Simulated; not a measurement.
## Be2Si3: single-point calculation

The run: single-point calculation of Be2Si3 (5 atoms in the cell). Method and program: DFT, PBE, plane waves, PAW, no spin polarisation.

The structure was made by swapping elements on the sites of another compound; it need not be a known phase. Figures and captions count atoms from 1; the log counts them from 0 in places.

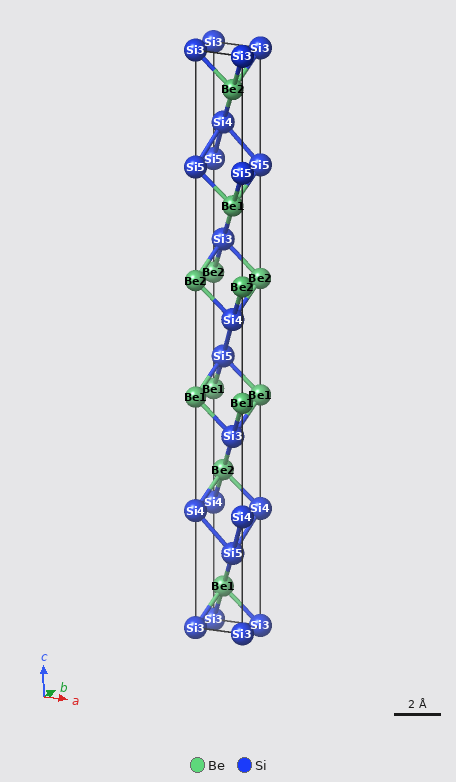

*The input geometry (ball-and-stick view of the cell 3 times as large as that of the calculation, set on its symmetry axes, seen slightly off an axis; atoms are numbered from 1 in the order of the input).*

Input
```yaml
crystal:
  lattice:
    - [1.4722226503, 0.8499881434, 8.5397009442]
    - [-1.4722226503, 0.8499881434, 8.5397009442]
    - [0.0, -1.6999762869, 8.5397009442]
  atoms:
    - { symbol: Be, position: [0.3992161464, 0.3992161464, 0.3992161464] }
    - { symbol: Be, position: [0.6007838536, 0.6007838536, 0.6007838536] }
    - { symbol: Si, position: [0.0, 0.0, 0.0] }
    - { symbol: Si, position: [0.2024867855, 0.2024867855, 0.2024867855] }
    - { symbol: Si, position: [0.7975132145, 0.7975132145, 0.7975132145] }
basis:
  ecutwfc: "300 eV"
  ecutrho_ratio: 12
kpoints:
  mp_grid: { grid: [18, 18, 18] }
hamiltonian:
  xc: pbe
scf:
  occupations: { method: gaussian, width: 0.1 }
output:
  forces: true
  eigenvalues: true
  stress: true
```

Machine: 1 thread of Arm Neoverse V1, 112 GiB of memory available, shared host.

Launch command:
```bash
dft run input.yaml --threads 1 --pin off --max-ram 2560MiB --backend cpu --events-out ev --progress --plain --runs-dir out
```

What the program printed
```
Warning: basis.ecutwfc = 300 eV is below the records' recommended 420 eV, and the density's cutoff is lower with it unless basis.ecutrho_ratio is high enough to keep the records' density cutoff: compare with a run at a higher cutoff
basis.fft_grid_basis auto: the FFT boxes are laid along the combinations [[1, 0, -1], [0, 1, -1], [0, 0, 1]] of the cell's own vectors, 2.944, 2.944 and 8.707 Å long. The dense box has 30×30×90 points. Along the cell's own vectors, as sized, it would have 90×90×90, 9.00 times as many. Of the 12 symmetry operations that the crystal satisfies within crystal.symmetry.tolerance (time reversal apart; of a slab, those that keep its plane) the dense box along the cell's own vectors carries 12, and the one as laid loses 8 of those. basis.fft_grid_basis: typed keeps the cell's own vectors: state it where this run's energies or levels are differenced outside the engine with another run's, or held beside a run that keeps those vectors.
Engine: dft, aarch64-unknown-linux-gnu
Pseudopotentials: kind: paw
Pseudopotential: Be, paw, valence charge 2, recommended cutoff 420 eV (normal), Be.paw
Pseudopotential: Si, paw, valence charge 4, recommended cutoff 420 eV (normal), Si.paw
Functional definition: PBE
  parameter kappa = 0.804
  parameter beta = 0.06672455060314922
  exchange = pbe_x(kappa = kappa, mu = beta*pi^2/3)
  correlation = pbe_c(beta = beta)
Crystal: 5 atoms, lattice volume = 64.118 Å³
Basis set: ecut = 300 eV, 721 PW (Γ), FFT grids on a1−a3, a2−a3, a3, exchange–correlation on 60×60×180 points (8 copies of the dense FFT grid, shifted against one another)
Bands: 13, of which v1, the nominal top of the filled ones, is band 8 counted from 1 (7 counted from 0)
Symmetry: 12 space group operations
Space group: R-3m (ITA 166), of the structure as read, at distance tolerance 4.0e-5 Å
k-points: 580 of 5832
Non-local potential: Be, projectors of the file, l = 0: 2, l = 1: 2, l = 2: 1
Non-local potential: Si, projectors of the file, l = 0: 2, l = 1: 2, l = 2: 2
PAW form: soft (Blöchl's): semilocal exchange-correlation on the pseudo side does not see the compensation charge
PAW one-centre angular grid: Be, 110 points (default); XC on 64 Gauss nodes
PAW one-centre angular grid: Si, 110 points (default); XC on 64 Gauss nodes
Initial density: superposition of atomic densities (neutral atoms: chi_scale 0, normalization atom), corrected by the library's trained network
Initial wavefunctions: pseudopotential atomic-orbital guess
Functional: x = pbe(κ = 0.804, μ = 0.2195149727645171), c = pbe(β = 0.06672455060314922)
SCF iter   1: F=—  HF=-2090.615130 eV  |F-HF|=—  |Δ(HF+E_count)|=         —  Δρ=2.46e-3  dr2=8.35e-3  ethr=1.77e-3  ⟨swp⟩=6.1  Hψ=51083  notcnv=0
preconditioner: auto → none  [metal: Δε(μ)=0.005 eV  Ē_g=8.022 eV  σ=0.100 eV  W_gap=0.03  n_scr=4 (ndim 8)  ℏωp=18.5 eV  f_vac=0.000  D(μ)=2.13/eV (n_scr^D=6)  sad-step TF]
SCF iter   2: F=—  HF=-2090.614727 eV  |F-HF|=—  |Δ(HF+E_count)|=   4.03e-4  Δρ=1.50e-3  dr2=4.24e-3  ethr=5.22e-5  ⟨swp⟩=1.0  Hψ=12201  notcnv=0
SCF iter   3: F=—  HF=-2090.614864 eV  |F-HF|=—  |Δ(HF+E_count)|=   1.37e-4  Δρ=8.46e-4  dr2=6.46e-3  ethr=2.65e-5  ⟨swp⟩=2.1  Hψ=8958  notcnv=0
SCF iter   4: F=—  HF=-2090.614281 eV  |F-HF|=—  |Δ(HF+E_count)|=   5.83e-4  Δρ=1.65e-4  dr2=1.60e-5  ethr=2.65e-5  ⟨swp⟩=1.3  Hψ=7530  notcnv=0
SCF iter   5: F=—  HF=-2090.614284 eV  |F-HF|=—  |Δ(HF+E_count)|=   2.97e-6  Δρ=6.07e-5  dr2=1.44e-6  ethr=9.99e-8  ⟨swp⟩=2.4  Hψ=10859  notcnv=0  defer=1
SCF iter   6: F=-2090.614285 eV  HF=-2090.614285 eV  |F-HF|=1.05e-8  |Δ(HF+E_count)|=   7.73e-7  Δρ=1.19e-5  dr2=9.07e-8  ethr=6.25e-10  ⟨swp⟩=4.9  Hψ=34850  notcnv=0
SCF 1 converged in 6 iterations: F = -2090.614285 eV  dr2 = 9.07e-8
  greatest PAW one-centre occupation: 0.663 electrons in one spin orbital (limit 2), on the Si atom at site 4 (counted from 0), in its partial waves of l = 0
SCF converged after 6 iterations
Free energy (F): -2090.614285 eV
Harris-Foulkes:  -2090.614285 eV  (|F-HF|=1.05e-8)
Internal energy: -2090.603706 eV  (E = F + TS)
E sigma→0 (E₀):  -2090.608996 eV
Entropy (-TS):   -0.010579 eV (-2.116 meV/atom)
Fermi energy:    9.080356 eV
--- Per-component energies (eV) ---
  E_band       = 58.822030
  E_kinetic    = 160.865827
  E_local      = -13.925231  (includes V_loc(G=0)·N_el)
  E_nonlocal   = 86.117773
  E_hartree    = 8.790060
  E_xc         = -205.724923
  E_vxc        = -182.731588  (∫ρ·V_xc dr)
  E_paw        = -1656.158255  (= ΣΔE_a)
  E_vpaw       = -9.084603  (= ΣTr[D̂ρ^β])
  E_aug_tail   = 0.000001  (compensation charges beyond the density's cutoff)
  E_ewald      = -470.568956
  E_smearing   = -0.010579  (= −TS)
  E_closure    = 0.000000  (closes the sum)
  Σ components = -2090.614285   (vs F -2090.614285, Δ=0.00e0)
--- Forces (eV/Å), atoms counted from 1 ---
  atom   1  Be     0.00000000     0.00000000    -0.00158229
  atom   2  Be     0.00000000    -0.00000000     0.00158229
  atom   3  Si    -0.00000000     0.00000000     0.00000000
  atom   4  Si     0.00000000    -0.00000000     0.15378272
  atom   5  Si     0.00000000     0.00000000    -0.15378272
  max |Σ_I F_I| component: 4.93e-32 eV/Å
--- Stress (GPa, compression-positive) ---
       -0.839152       0.000000       0.000000
        0.000000      -0.839152      -0.000000
        0.000000      -0.000000       2.182064
  P = ⅓ Tr σ = 0.1679 GPa (1.679 kbar)
--- Band table (eV; the first three rows and the last of 580) ---
  k-point 0: bands = ["-4.6500", "-2.7661", "-1.3827", "3.5394", "3.7057", "12.4494", "13.6507", "14.3327", "14.3327", "14.7474", "14.7474", "15.6473", "15.6473"]
  k-point 1: bands = ["-4.5825", "-2.7014", "-1.3165", "3.5400", "3.8250", "12.4324", "13.2399", "13.7405", "13.8079", "14.5555", "14.8053", "14.9388", "15.1764"]
  k-point 2: bands = ["-4.3803", "-2.5074", "-1.1180", "3.6177", "4.1059", "11.5987", "12.5068", "12.9221", "12.9721", "13.8554", "13.9156", "14.5932", "15.3631"]
  k-point 579: bands = ["-4.5881", "-3.1285", "-0.5356", "1.4564", "6.1457", "9.6640", "14.3698", "14.3698", "14.8254", "14.8254", "15.0778", "15.0778", "17.4165"]
```

Results in brief

```json
{"quantity": "outcome", "value": "converged"}
{"quantity": "space group (tolerance 0.01 Å)", "value": "R-3m (166)"}
{"quantity": "electrons treated", "value": "16"}
{"quantity": "free energy", "value": "−2090.6143 eV"}
{"quantity": "Fermi energy", "value": "9.080 eV"}
{"quantity": "gap on the k-point mesh", "value": "none (metallic)"}
{"quantity": "pressure", "value": "0.17 GPa"}
{"quantity": "largest force (length of the vector)", "value": "0.154 eV/Å"}
{"quantity": "wall time", "value": "22 s"}
{"quantity": "peak memory", "value": "0.58 GiB"}
```

Notes

Settings chosen away from the usual ones: basis.ecutwfc set to 300 eV (from 420); basis.ecutrho_ratio set to 12; kpoints.mp_grid.grid set to [18, 18, 18] (from [12, 12, 12]). These settings are looser than, or depart from, a standard set-up, so the numbers are not reference values for this system. The program warns: the cutoff is below the recommended one.
